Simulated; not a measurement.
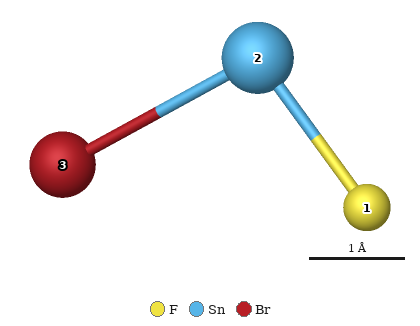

**Figure 1.** The starting structure (ball-and-stick view, seen at a tilt; atoms are numbered from 1 in the order of the input). Sticks mark near contacts. Bond lengths as drawn: Br–Sn 2.56 Å and F–Sn 1.98 Å.

# Run report: SnBrF, geometry relaxation

System: SnBrF, SMILES [F][Sn][Br].
Method: RHF/def2-TZVP.

Figures and captions count atoms from 1; the log counts them from 0 in places.

### Input file
```yaml
crystal:
  periodic: [false, false, false]
  atoms:
    - { symbol: F, position_ang: [-1.433746, 0.242979, -0.766684] }
    - { symbol: Sn, position_ang: [0.169383, 0.89112, 0.192759] }
    - { symbol: Br, position_ang: [1.343472, -1.351269, 0.593625] }
basis:
  gaussian: { orbitals: def2-TZVP }
hamiltonian:
  xc: hf
output:
  forces: true
relax:
  f_tol: 0.003
  max_steps: 120
```

Command:
```bash
dft run input.yaml --threads 1 --pin off --max-ram 2560MiB --backend cpu --events-out ev --progress --plain --runs-dir out
```

### Log
```
The last accepted step is kept in [file] (removed where the run ends without a failure and the disk answers)
Engine: dft, aarch64-unknown-linux-gnu
Functional definition: HF
  exchange = exact_x
  correlation = 0
1084 factors; integrals over basis functions are off by at most 2.8e-4 eV
mean field evaluation 1: about -78511.8896 eV, gradient 3.5e1 eV
mean field evaluation 2: about -78511.9911 eV, gradient 3.5e1 eV
mean field evaluation 4: about -78514.5110 eV, gradient 2.2e0 eV
mean field evaluation 8: about -78514.5565 eV, gradient 3.7e-1 eV
mean field evaluation 16: about -78514.5574 eV, gradient 1.2e-5 eV
mean field -78514.55740175 eV, -2885.3567654360 hartree, gradient 1.2e-5 eV, S^2 0.000000; 0 other end points of the search recorded, 0 dependent functions left out
the calculation of the forces begins
reference -78514.55740175 eV, -2885.3567654360 hartree; 33, 33 occupied and 96, 96 virtual orbitals, 1084 factors
relax step   1: F+E_penalty+E_count = -78514.55740175 eV  Δ(F+E_penalty+E_count) = +0.000e0 eV  max|allowed force component| = 1.193e0 eV/Å  Δτ_max = 0.0000 Å  (40 SCF iters, accepted)
these checks for a lower state are left out or cut short: starts, cluster_reference, orbital_swaps, neighbouring_geometries, increment
1084 factors; integrals over basis functions are off by at most 2.9e-4 eV
mean field -78514.61787452 eV, -2885.3589877693 hartree, gradient 2.1e-5 eV, S^2 0.000000; 0 other end points of the search recorded, 0 dependent functions left out
the calculation of the forces begins
reference -78514.61787452 eV, -2885.3589877693 hartree; 33, 33 occupied and 96, 96 virtual orbitals, 1084 factors
relax step   2: F+E_penalty+E_count = -78514.61787452 eV  Δ(F+E_penalty+E_count) = -6.047e-2 eV  max|allowed force component| = 2.610e-1 eV/Å  Δτ_max = 0.1049 Å  (44 SCF iters, accepted)
these checks for a lower state are left out or cut short: starts, cluster_reference, orbital_swaps, neighbouring_geometries, increment
1084 factors; integrals over basis functions are off by at most 3.0e-4 eV
mean field evaluation 32: about -78514.6233 eV, gradient 2.6e-5 eV
mean field -78514.62328793 eV, -2885.3591867085 hartree, gradient 2.1e-5 eV, S^2 0.000000; 0 other end points of the search recorded, 0 dependent functions left out
the calculation of the forces begins
reference -78514.62328793 eV, -2885.3591867085 hartree; 33, 33 occupied and 96, 96 virtual orbitals, 1084 factors
relax step   3: F+E_penalty+E_count = -78514.62328793 eV  Δ(F+E_penalty+E_count) = -5.413e-3 eV  max|allowed force component| = 3.275e-2 eV/Å  Δτ_max = 0.0336 Å  (44 SCF iters, accepted)
these checks for a lower state are left out or cut short: starts, cluster_reference, orbital_swaps, neighbouring_geometries, increment
1084 factors; integrals over basis functions are off by at most 3.0e-4 eV
mean field -78514.62340323 eV, -2885.3591909457 hartree, gradient 2.1e-5 eV, S^2 0.000000; 0 other end points of the search recorded, 0 dependent functions left out
the calculation of the forces begins
reference -78514.62340323 eV, -2885.3591909457 hartree; 33, 33 occupied and 96, 96 virtual orbitals, 1084 factors
relax step   4: F+E_penalty+E_count = -78514.62340323 eV  Δ(F+E_penalty+E_count) = -1.153e-4 eV  max|allowed force component| = 2.834e-3 eV/Å  Δτ_max = 0.0041 Å  (44 SCF iters, accepted)
1084 factors; integrals over basis functions are off by at most 3.0e-4 eV
mean field evaluation 64: about -78514.6233 eV, gradient 9.6e-2 eV
```

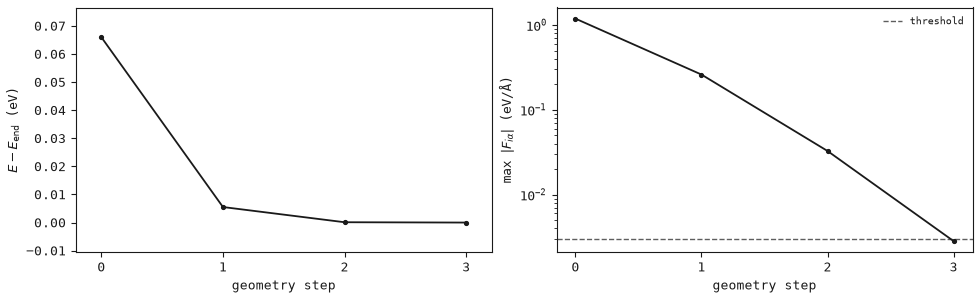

**Figure 2.** Progress of the relaxation, step by step (the first geometry is step 0 here and step 1 in the log).

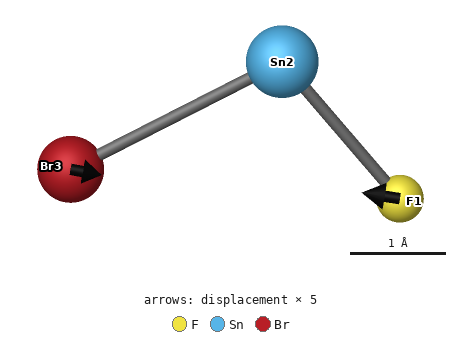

**Figure 3.** The starting structure with the displacements as black arrows, magnified 5 times (ball-and-stick view, seen at a tilt). The two geometries are laid on each other by the best rigid fit. The largest move after the best rigid fit is that of F1, 0.082 Å. By element the largest moves are F 0.082 Å, Br 0.066 Å, Sn 0.016 Å. Distances before and after: F1–Sn2 1.978 → 1.908 Å, Sn2–Br3 2.563 → 2.525 Å. Among the angles that change: F1–Sn2–Br3 99.2° → 96.4°. The energy falls by 0.066 eV in 3 geometry steps. The largest force component goes from 1.2 to 0.0028 eV/Å. (Atoms are counted from 1 in the order of the input.)

```
mean field -78514.62340323 eV, -2885.3591909457 hartree, gradient 2.1e-5 eV, S^2 0.000000; 1 other end points of the search recorded, 0 dependent functions left out
the calculation of the forces begins
reference -78514.62340323 eV, -2885.3591909457 hartree; 33, 33 occupied and 96, 96 virtual orbitals, 1084 factors
Total energy: -78514.62340323 eV, -2885.3591909457 hartree
Atom 0 at    -1.366413     0.211382    -0.732920 Å, force     0.002796     0.000477     0.001600 eV/Å
Atom 1 at     0.157528     0.898799     0.187049 Å, force    -0.002834     0.000656    -0.001496 eV/Å
Atom 2 at     1.287994    -1.327351     0.565571 Å, force     0.000038    -0.001133    -0.000105 eV/Å
Dipole moment:     0.175858     0.717005     0.176993 e Å
```

### Trajectory as extended XYZ (Å, eV, eV/Å), 4 frames, from step=1 to step=4
```
3
Properties=species:S:1:pos:R:3:forces:R:3 step=1 energy=-78514.55740
F    -1.4337    0.2430   -0.7667    1.1926   0.3770   0.7021
Sn    0.1694    0.8911    0.1928   -0.9434  -0.7094  -0.6010
Br    1.3435   -1.3513    0.5936   -0.2492   0.3324  -0.1010
3
Properties=species:S:1:pos:R:3:forces:R:3 step=2 energy=-78514.61787
F    -1.3519    0.1906   -0.7272    0.1096   0.1302   0.0751
Sn    0.1685    0.9065    0.1940   -0.2610   0.0677  -0.1369
Br    1.2625   -1.3143    0.5529    0.1514  -0.1980   0.0618
3
Properties=species:S:1:pos:R:3:forces:R:3 step=3 energy=-78514.62329
F    -1.3692    0.2141   -0.7342    0.0219  -0.0056   0.0115
Sn    0.1579    0.8954    0.1869   -0.0252   0.0328  -0.0103
Br    1.2905   -1.3267    0.5670    0.0033  -0.0272  -0.0012
3
Properties=species:S:1:pos:R:3:forces:R:3 step=4 energy=-78514.62340
F    -1.3664    0.2114   -0.7329    0.0028   0.0005   0.0016
Sn    0.1575    0.8988    0.1870   -0.0028   0.0007  -0.0015
Br    1.2880   -1.3274    0.5656    0.0000  -0.0011  -0.0001
```

### Results in brief

```json
{"quantity": "outcome", "value": "converged"}
{"quantity": "total energy", "value": "−78514.6234 eV"}
{"quantity": "mean-field energy", "value": "−78514.6234 eV"}
{"quantity": "largest force (length of the vector) at the end", "value": "0.003 eV/Å"}
{"quantity": "hardware", "value": "1 thread of Arm Neoverse V2, 112 GiB of memory available, shared host"}
{"quantity": "wall time", "value": "22 s"}
{"quantity": "peak memory", "value": "0.28 GiB"}
```
